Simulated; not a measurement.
## C$_{2}$H$_{9}$NSi$_{2}$: nudged elastic band (part 1 of 2)

The run: nudged elastic band of C$_{2}$H$_{9}$NSi$_{2}$. Method and program: RKS PBE0-D4/STO-3G.

It belongs to a series of runs on one base structure; here: band between the two ends. Figures and captions count atoms from 1; the log counts them from 0 in places.

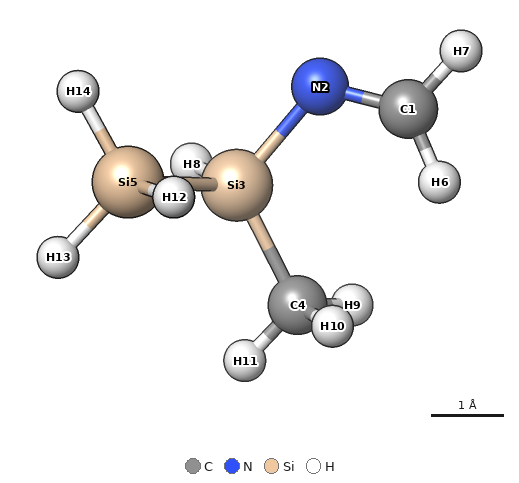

Figure 1. The structure as given in the input (ball-and-stick view, seen at a tilt; atoms are numbered from 1 in the order of the input). Bond lengths as drawn: C–H 1.09 to 1.11 Å, C–N 1.29 Å, C–Si 1.87 Å, H–Si 1.44 to 1.45 Å, N–Si 1.82 Å and Si–Si 2.25 Å.

## Input
```yaml
crystal:
  periodic: [false, false, false]
  atoms:
    - { symbol: C, position_ang: [-1.807769, -0.647575, 1.366674] }
    - { symbol: "N", position_ang: [-1.344494, -1.137265, 0.262744] }
    - { symbol: Si, position_ang: [-0.20819, -0.087171, -0.692558] }
    - { symbol: C, position_ang: [-0.117688, 1.674726, -0.057971] }
    - { symbol: Si, position_ang: [1.806804, -1.08884, -0.697602] }
    - { symbol: H, position_ang: [-1.598342, 0.353968, 1.796088] }
    - { symbol: H, position_ang: [-2.495623, -1.258683, 1.980528] }
    - { symbol: H, position_ang: [-0.766567, -0.059648, -2.02699] }
    - { symbol: H, position_ang: [-1.107497, 2.140006, -0.024999] }
    - { symbol: H, position_ang: [0.313195, 1.729312, 0.946023] }
    - { symbol: H, position_ang: [0.509839, 2.279539, -0.720002] }
    - { symbol: H, position_ang: [2.331963, -1.196901, 0.642132] }
    - { symbol: H, position_ang: [2.7431, -0.317817, -1.480471] }
    - { symbol: H, position_ang: [1.728371, -2.412952, -1.264696] }
basis:
  gaussian: { orbitals: STO-3G }
hamiltonian:
  xc: pbe0
  dispersion: d4
neb:
  order_check: false
  images: 7
  f_tol: 0.03
  max_iterations: 60
  final_atoms:
    - { symbol: C, position_ang: [-1.70060871, -0.52102999, 1.5446256] }
    - { symbol: "N", position_ang: [-1.28663269, -1.13262726, 0.48275654] }
    - { symbol: Si, position_ang: [-0.24449716, -0.18115699, -0.66391762] }
    - { symbol: C, position_ang: [-0.18395534, 1.64952474, -0.26384072] }
    - { symbol: Si, position_ang: [1.80241767, -1.11575634, -0.66126792] }
    - { symbol: H, position_ang: [-1.50058421, 0.53158202, 1.83329305] }
    - { symbol: H, position_ang: [-2.32971145, -1.06857075, 2.27113964] }
    - { symbol: H, position_ang: [-0.87605249, -0.3416054, -1.95563374] }
    - { symbol: H, position_ang: [-1.18697506, 2.08559633, -0.23124959] }
    - { symbol: H, position_ang: [0.29933017, 1.84539994, 0.69778723] }
    - { symbol: H, position_ang: [0.38345651, 2.18256781, -1.03311842] }
    - { symbol: H, position_ang: [1.74361365, -2.49902573, -1.06645045] }
    - { symbol: H, position_ang: [2.39710477, -1.05001562, 0.65189135] }
    - { symbol: H, position_ang: [2.67019635, -0.41418377, -1.57711496] }
  initial_path:
    images:
      - { positions_ang: [[-1.807769, -0.647575, 1.366674], [-1.344494, -1.137265, 0.262744], [-0.20819, -0.087171, -0.692558], [-0.117688, 1.674726, -0.057971], [1.806804, -1.08884, -0.697602], [-1.598342, 0.353968, 1.796088], [-2.495623, -1.258683, 1.980528], [-0.766567, -0.059648, -2.02699], [-1.107497, 2.140006, -0.024999], [0.313195, 1.729312, 0.946023], [0.509839, 2.279539, -0.720002], [2.331963, -1.196901, 0.642132], [2.7431, -0.317817, -1.480471], [1.728371, -2.412952, -1.264696]] }
      - { positions_ang: [[-1.71659646, -0.659646, 1.41223526], [-1.41952256, -1.03901749, 0.26181175], [-0.26213548, -0.08692875, -0.71390512], [-0.1328711, 1.68736187, -0.13717325], [1.77753753, -1.0920596, -0.6600648], [-1.35643642, 0.22171628, 1.8582575], [-2.43425746, -1.20923263, 2.0343407], [-0.77867451, -0.10022761, -2.06486151], [-1.13448383, 2.16363321, -0.1245995], [0.26170982, 1.76757867, 0.87925318], [0.4913508, 2.26447166, -0.79557206], [2.14627961, -1.45449349, 0.60166087], [2.71646105, -0.2632767, -1.12033337], [1.82874102, -2.22918041, -1.40214965]] }
      - { positions_ang: [[-1.62542393, -0.671717, 1.45779653], [-1.49455112, -0.94076998, 0.26087949], [-0.31608096, -0.08668651, -0.73525224], [-0.1480542, 1.69999774, -0.2163755], [1.74827107, -1.09527919, -0.6225276], [-1.11453083, 0.08946456, 1.920427], [-2.37289193, -1.15978225, 2.08815339], [-0.79078203, -0.14080723, -2.10273302], [-1.16147066, 2.18726041, -0.22419999], [0.21022464, 1.80584535, 0.81248336], [0.4728626, 2.24940432, -0.87114212], [1.96059622, -1.71208598, 0.56118974], [2.6898221, -0.20873641, -0.76019575], [1.92911103, -2.04540882, -1.5396033]] }
      - { positions_ang: [[-1.53425139, -0.683788, 1.50335779], [-1.56957967, -0.84252247, 0.25994724], [-0.37002644, -0.08644426, -0.75659936], [-0.16323731, 1.71263361, -0.29557775], [1.7190046, -1.09849879, -0.5849904], [-0.87262525, -0.04278716, 1.9825965], [-2.31152639, -1.11033188, 2.14196609], [-0.80288954, -0.18138684, -2.14060453], [-1.18845748, 2.21088762, -0.32380049], [0.15873946, 1.84411202, 0.74571354], [0.4543744, 2.23433698, -0.94671218], [1.77491283, -1.96967847, 0.52071861], [2.66318315, -0.15419611, -0.40005812], [2.02948105, -1.86163724, -1.67705696]] }
      - { positions_ang: [[-1.44307886, -0.695859, 1.54891906], [-1.64460823, -0.74427497, 0.25901499], [-0.42397191, -0.08620202, -0.77794647], [-0.17842041, 1.72526948, -0.37478], [1.68973814, -1.10171838, -0.5474532], [-0.63071967, -0.17503888, 2.044766], [-2.25016086, -1.06088151, 2.19577879], [-0.81499705, -0.22196645, -2.17847604], [-1.21544431, 2.23451482, -0.42340099], [0.10725428, 1.88237869, 0.67894372], [0.4358862, 2.21926964, -1.02228224], [1.58922943, -2.22727096, 0.48024749], [2.63654419, -0.09965582, -0.03992049], [2.12985106, -1.67786565, -1.81451061]] }
      - { positions_ang: [[-1.50746132, -0.65215175, 1.54784569], [-1.55511435, -0.84136304, 0.31495038], [-0.37910323, -0.10994076, -0.74943926], [-0.17980414, 1.7063333, -0.34704518], [1.71790802, -1.10522787, -0.57590688], [-0.8481858, 0.00161635, 1.99189776], [-2.27004851, -1.06280382, 2.214619], [-0.83026091, -0.25187619, -2.12276546], [-1.208327, 2.1972852, -0.37536314], [0.15527325, 1.873134, 0.6836546], [0.42277878, 2.21009418, -1.02499128], [1.62782549, -2.29520966, 0.093573], [2.57668434, -0.33724577, 0.13303247], [2.26493739, -1.36194518, -1.7551617]] }
      - { positions_ang: [[-1.57184379, -0.60844449, 1.54677233], [-1.46562046, -0.93845111, 0.37088577], [-0.33423454, -0.13367951, -0.72093205], [-0.18118787, 1.68739711, -0.31931036], [1.7460779, -1.10873736, -0.60436056], [-1.06565194, 0.17827157, 1.93902953], [-2.28993616, -1.06472613, 2.23345921], [-0.84552477, -0.28178592, -2.06705489], [-1.20120968, 2.16005558, -0.32732529], [0.20329222, 1.86388932, 0.68836547], [0.40967135, 2.20091872, -1.02770033], [1.66642154, -2.36314835, -0.29310148], [2.51682448, -0.57483572, 0.30598543], [2.40002371, -1.04602471, -1.69581278]] }
      - { positions_ang: [[-1.63622625, -0.56473724, 1.54569896], [-1.37612657, -1.03553919, 0.42682116], [-0.28936585, -0.15741825, -0.69242483], [-0.18257161, 1.66846093, -0.29157554], [1.77424779, -1.11224685, -0.63281424], [-1.28311808, 0.3549268, 1.88616129], [-2.3098238, -1.06664844, 2.25229942], [-0.86078863, -0.31169566, -2.01134432], [-1.19409237, 2.12282595, -0.27928744], [0.2513112, 1.85464463, 0.69307635], [0.39656393, 2.19174327, -1.03040937], [1.70501759, -2.43108704, -0.67977597], [2.45696462, -0.81242567, 0.47893839], [2.53511003, -0.73010424, -1.63646387]] }
      - { positions_ang: [[-1.70060871, -0.52102999, 1.5446256], [-1.28663269, -1.13262726, 0.48275654], [-0.24449716, -0.18115699, -0.66391762], [-0.18395534, 1.64952474, -0.26384072], [1.80241767, -1.11575634, -0.66126792], [-1.50058421, 0.53158202, 1.83329305], [-2.32971145, -1.06857075, 2.27113964], [-0.87605249, -0.3416054, -1.95563374], [-1.18697506, 2.08559633, -0.23124959], [0.29933017, 1.84539994, 0.69778723], [0.38345651, 2.18256781, -1.03311842], [1.74361365, -2.49902573, -1.06645045], [2.39710477, -1.05001562, 0.65189135], [2.67019635, -0.41418377, -1.57711496]] }
```

Command:
```bash
dft run input.yaml --threads 1 --pin off --max-ram 2048MiB --backend cpu --events-out ev --progress --plain --runs-dir out
```

## What the program printed
```
Engine: dft, x86_64-unknown-linux-gnu
Functional definition: PBE0
  parameter a = 0.25
  parameter kappa = 0.804
  parameter beta = 0.06672455060314922
  exchange = (1 - a)*pbe_x(kappa = kappa, mu = beta*pi^2/3) + a*exact_x
  correlation = pbe_c(beta = beta)
582 factors; integrals over basis functions are off by at most 1.9e-5 eV
mean field evaluation 1: about -19225.4753 eV, gradient 2.7e1 eV
mean field evaluation 2: about -19222.8102 eV, gradient 4.3e1 eV
mean field evaluation 4: about -19227.8102 eV, gradient 9.2e-1 eV
mean field evaluation 8: about -19227.7478 eV, gradient 1.0e-2 eV
mean field -19227.74783613 eV, -706.6066999422 hartree, gradient 2.3e-5 eV, S^2 0.000000; 0 other end points of the search recorded, 0 dependent functions left out
the calculation of the forces begins
reference -19227.74785597 eV, -706.6067006714 hartree; 28, 28 occupied and 14, 14 virtual orbitals, 582 factors
582 factors; integrals over basis functions are off by at most 3.1e-5 eV
mean field evaluation 16: about -19222.8128 eV, gradient 4.3e1 eV
mean field -19227.74777111 eV, -706.6066975528 hartree, gradient 2.3e-5 eV, S^2 0.000000; 0 other end points of the search recorded, 0 dependent functions left out
[... from here on the field's lines of each further geometry are left out, up to the last ...]
NEB iter   1: max|band force component| = 5.871e0 eV/Å  barrier→ = 1.7696 eV  barrier← = 1.7696 eV  Δτ_max = 0.1946 Å  (204 SCF iters)
NEB iter   2: max|band force component| = 2.557e0 eV/Å  barrier→ = 0.5022 eV  barrier← = 0.5022 eV  Δτ_max = 0.1958 Å  (181 SCF iters)
NEB iter   3: max|band force component| = 1.905e0 eV/Å  barrier→ = 0.2815 eV  barrier← = 0.2815 eV  Δτ_max = 0.0934 Å  (175 SCF iters)
NEB iter   4: max|band force component| = 9.399e-1 eV/Å  barrier→ = 0.0785 eV  barrier← = 0.0785 eV  Δτ_max = 0.0498 Å  (178 SCF iters)
NEB iter   5: max|band force component| = 4.306e-1 eV/Å  barrier→ = 0.0669 eV  barrier← = 0.0669 eV  CI = image 4  Δτ_max = 0.0270 Å  (178 SCF iters)
NEB iter   6: max|band force component| = 1.954e-1 eV/Å  barrier→ = 0.0575 eV  barrier← = 0.0575 eV  CI = image 4  Δτ_max = 0.0268 Å  (178 SCF iters)
NEB iter   7: max|band force component| = 1.018e-1 eV/Å  barrier→ = 0.0568 eV  barrier← = 0.0568 eV  CI = image 4  Δτ_max = 0.0341 Å  (179 SCF iters)
NEB iter   8: max|band force component| = 5.506e-2 eV/Å  barrier→ = 0.0561 eV  barrier← = 0.0561 eV  CI = image 4  Δτ_max = 0.0476 Å  (177 SCF iters)
NEB iter   9: max|band force component| = 6.993e-2 eV/Å  barrier→ = 0.0556 eV  barrier← = 0.0556 eV  CI = image 4  Δτ_max = 0.0238 Å  (182 SCF iters)
NEB iter  10: max|band force component| = 6.673e-2 eV/Å  barrier→ = 0.0551 eV  barrier← = 0.0551 eV  CI = image 4  Δτ_max = 0.0238 Å  (183 SCF iters)
NEB iter  11: max|band force component| = 1.742e-1 eV/Å  barrier→ = 0.0546 eV  barrier← = 0.0546 eV  CI = image 4  Δτ_max = 0.0119 Å  (180 SCF iters)
NEB iter  12: max|band force component| = 9.375e-2 eV/Å  barrier→ = 0.0544 eV  barrier← = 0.0543 eV  CI = image 4  Δτ_max = 0.0119 Å  (166 SCF iters)
NEB iter  13: max|band force component| = 6.024e-2 eV/Å  barrier→ = 0.0541 eV  barrier← = 0.0540 eV  CI = image 4  Δτ_max = 0.0238 Å  (170 SCF iters)
NEB iter  14: max|band force component| = 5.513e-2 eV/Å  barrier→ = 0.0534 eV  barrier← = 0.0534 eV  CI = image 4  Δτ_max = 0.0476 Å  (185 SCF iters)
NEB iter  15: max|band force component| = 4.920e-2 eV/Å  barrier→ = 0.0521 eV  barrier← = 0.0521 eV  CI = image 4  Δτ_max = 0.0952 Å  (179 SCF iters)
NEB iter  16: max|band force component| = 5.115e-2 eV/Å  barrier→ = 0.0492 eV  barrier← = 0.0492 eV  CI = image 4  Δτ_max = 0.0952 Å  (177 SCF iters)
NEB iter  17: max|band force component| = 7.218e-2 eV/Å  barrier→ = 0.0459 eV  barrier← = 0.0459 eV  CI = image 4  Δτ_max = 0.0952 Å  (178 SCF iters)
NEB iter  18: max|band force component| = 9.446e-2 eV/Å  barrier→ = 0.0424 eV  barrier← = 0.0424 eV  CI = image 4  Δτ_max = 0.0477 Å  (179 SCF iters)
NEB iter  19: max|band force component| = 3.148e-1 eV/Å  barrier→ = 0.0406 eV  barrier← = 0.0406 eV  CI = image 4  Δτ_max = 0.0238 Å  (180 SCF iters)
NEB iter  20: max|band force component| = 2.016e-1 eV/Å  barrier→ = 0.0403 eV  barrier← = 0.0403 eV  CI = image 4  Δτ_max = 0.0238 Å  (171 SCF iters)
NEB iter  21: max|band force component| = 1.024e-1 eV/Å  barrier→ = 0.0392 eV  barrier← = 0.0392 eV  CI = image 4  Δτ_max = 0.0238 Å  (180 SCF iters)
NEB iter  22: max|band force component| = 8.328e-2 eV/Å  barrier→ = 0.0382 eV  barrier← = 0.0382 eV  CI = image 4  Δτ_max = 0.0476 Å  (166 SCF iters)
NEB iter  23: max|band force component| = 8.426e-2 eV/Å  barrier→ = 0.0362 eV  barrier← = 0.0362 eV  CI = image 4  Δτ_max = 0.0952 Å  (155 SCF iters)
NEB iter  24: max|band force component| = 8.570e-2 eV/Å  barrier→ = 0.0323 eV  barrier← = 0.0323 eV  CI = image 4  Δτ_max = 0.0951 Å  (164 SCF iters)
NEB iter  25: max|band force component| = 9.176e-2 eV/Å  barrier→ = 0.0286 eV  barrier← = 0.0286 eV  CI = image 4  Δτ_max = 0.0951 Å  (168 SCF iters)
NEB iter  26: max|band force component| = 9.010e-2 eV/Å  barrier→ = 0.0255 eV  barrier← = 0.0255 eV  CI = image 4  Δτ_max = 0.0951 Å  (168 SCF iters)
NEB iter  27: max|band force component| = 1.901e-1 eV/Å  barrier→ = 0.0241 eV  barrier← = 0.0241 eV  CI = image 4  Δτ_max = 0.0479 Å  (181 SCF iters)
NEB iter  28: max|band force component| = 2.910e-1 eV/Å  barrier→ = 0.0276 eV  barrier← = 0.0276 eV  CI = image 3  Δτ_max = 0.0238 Å  (179 SCF iters)
NEB iter  29: max|band force component| = 2.362e-1 eV/Å  barrier→ = 0.0244 eV  barrier← = 0.0244 eV  CI = image 3  Δτ_max = 0.0473 Å  (171 SCF iters)
NEB iter  30: max|band force component| = 6.933e-2 eV/Å  barrier→ = 0.0218 eV  barrier← = 0.0218 eV  CI = image 4  Δτ_max = 0.0169 Å  (174 SCF iters)
NEB iter  31: max|band force component| = 3.970e-2 eV/Å  barrier→ = 0.0211 eV  barrier← = 0.0211 eV  CI = image 4  Δτ_max = 0.0060 Å  (156 SCF iters)
the calculation of the forces begins
reference -19227.74522756 eV, -706.6066040790 hartree; 28, 28 occupied and 14, 14 virtual orbitals, 582 factors
583 factors; integrals over basis functions are off by at most 1.2e-5 eV
mean field evaluation 1696: about -19227.7915 eV, gradient 1.6e-1 eV
mean field -19227.72675616 eV, -706.6059252675 hartree, gradient 5.4e-6 eV, S^2 0.000000; 1 other end points of the search recorded, 0 dependent functions left out
the calculation of the forces begins
reference -19227.72677595 eV, -706.6059259950 hartree; 28, 28 occupied and 14, 14 virtual orbitals, 583 factors
NEB iter  32: max|band force component| = 2.285e-2 eV/Å  barrier→ = 0.0210 eV  barrier← = 0.0210 eV  CI = image 4  Δτ_max = 0.0000 Å  (302 SCF iters)
```

Time and hardware: the PBE0-D4/STO-3G path search behind this (14 atoms in its input) needed 6.3 min of wall time on one thread of Intel Xeon 6975P-C (Granite Rapids), with a peak memory of 0.14 GiB. The host was shared, so the time is rough. The program was a development build.
